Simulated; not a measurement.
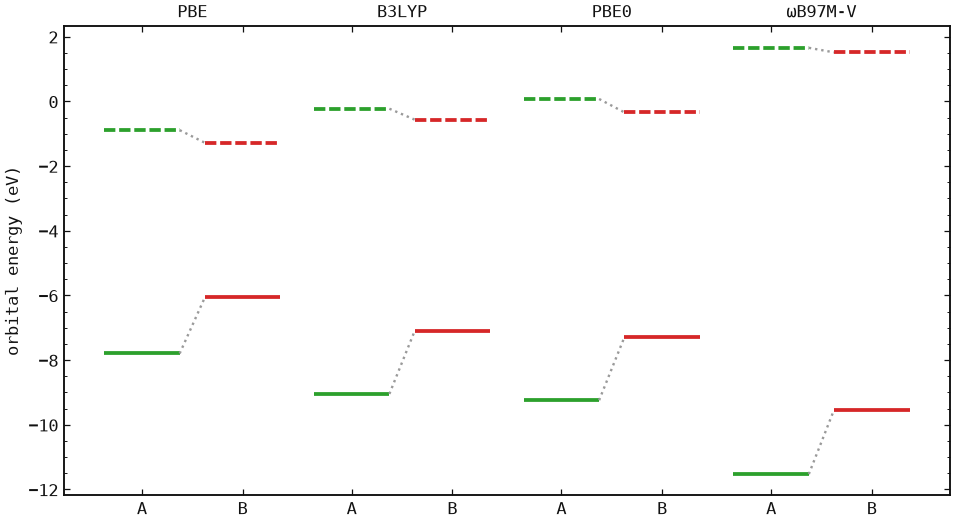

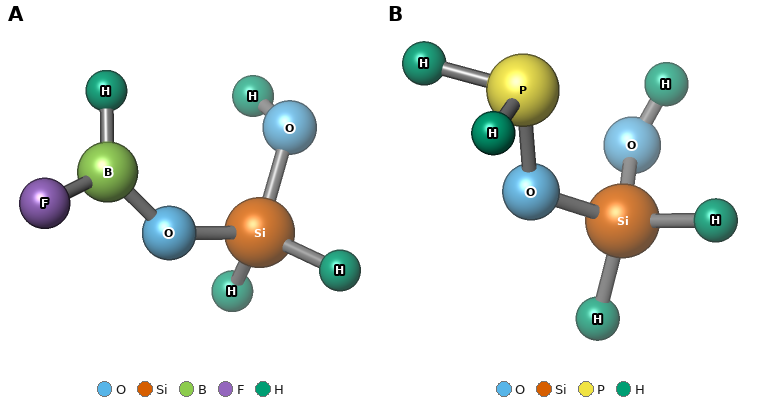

One change: A, BSiH₄O₂F (SMILES O[SiH2]OBF), becomes B, SiPH₅O₂ (SMILES O[SiH2]OP). BHF (bound through B) on O is replaced by PH₂. HOMO (solid) and LUMO (dashed) computed in def2-TZVPP at PBE0-D4/def2-TZVP geometries, both minima by their frequencies, gas phase. Empty levels above zero depend strongly on the basis.

What does the change do to HOMO and LUMO?

PBE: the HOMO rises by 1.73 eV, the LUMO falls by 0.39 eV, and the separation goes from 6.91 to 4.78 eV. B3LYP: the HOMO rises by 1.94 eV, the LUMO falls by 0.34 eV, and the separation goes from 8.82 to 6.54 eV. PBE0: the HOMO rises by 1.94 eV, the LUMO falls by 0.41 eV, and the separation goes from 9.32 to 6.96 eV. ωB97M-V: the HOMO rises by 1.98 eV, the LUMO falls by 0.14 eV, and the separation goes from 13.18 to 11.06 eV.

Do the functionals agree on the effect?

They agree on the direction for both levels; the HOMO shift lies between 1.73 and 1.98 eV and the LUMO shift between −0.41 and −0.14 eV, while the separations themselves differ by up to 6.3 eV between functionals.

Note: one conformer of each flexible molecule.
